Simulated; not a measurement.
The crystal is ZrSe2 (1T monolayer).

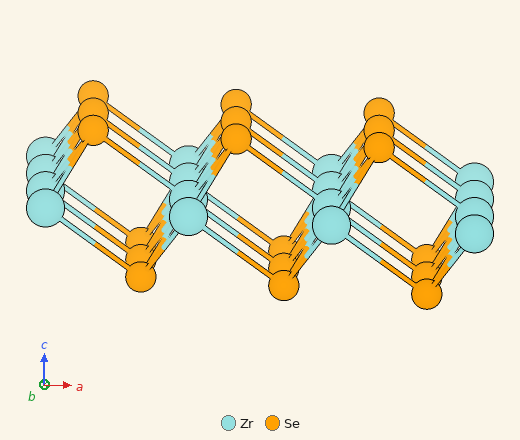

The structure (zirconium light teal, selenium orange). 3×3×1 cells are drawn. Some periodic images of atoms are drawn too.

The cell holds 3 atoms: 1 Zr and 2 Se. Its edges and angles: a = 3.718 Å, b = 3.718 Å, c = 29.400 Å, α = 90.0°, β = 90.0°, γ = 120.0°. Vacuum lies along c.

```xyz
3
Lattice="3.7183 0.0000 0.0000 -1.8592 3.2202 0.0000 0.0000 0.0000 29.4000" Properties=species:S:1:pos:R:3
Zr    0.0000    0.0000   14.7000
Se    0.0000    2.1468   16.2615
Se    1.8592    1.0734   13.1385
```

The structure was relaxed with LDA. The runs that relaxed it are not among those shown.

Gaps computed with an electronic-structure code without a self-energy: LDA 0.29 eV and HSE06 1.02 eV.

What gap should G0W0 on LDA give (6×6×1 mesh, 418 empty bands, screening to 65 eV, PAW set soft_1 files)?

About 1.02 eV: on its mesh the run moves the gap from 0.29 eV by +0.72 eV. Among the scalar-relativistic levels given, HSE06 is nearest (+0.00 eV). Bands and cutoff are finite, so the gap is not at the basis limit. The miss can reach some tenths of an eV and take either sign; the mesh is an error of its own. The mesh in the plane is coarse for a sheet; gap and any exciton binding can still move on denser ones. The many-body steps are scalar-relativistic: spin-orbit coupling is not in them.

Run times and hardware (ZrSe2, 3 atoms, k-mesh 6×6×1, cutoff 420 eV), all on 4 threads of Arm Neoverse V2, shared host:

| run | level | empty bands | screening cutoff | frequencies | wall time |
| --- | --- | --- | --- | --- | --- |
| SCF and bands | LDA | – | – | – | 2.8 s |
| G0W0 | LDA | 418 | 65 eV | contour deformation | 2.3 min |
| SCF and bands | HSE06 | – | – | – | 60 s |

[Paths, hosts, dates, memory and timing lines, banners, echoed tables and standing remarks are left out of the program output.]

[Logs are printed without paths, hosts, clocks, repeated set-up lines and the standing remarks that a program may print on its own settings, such as how far it seeks lower states.]

[Runs of the session that timed out or met a known fault of the program may be left out.]

[Cells called generated may have been cut or substituted from an entry of the Crystallography Open Database or the Materials Project.]

[Hosts, paths, dates, database ids (printed as entryN), source tags and the programs' standing remarks are cut or masked in the printed files.]
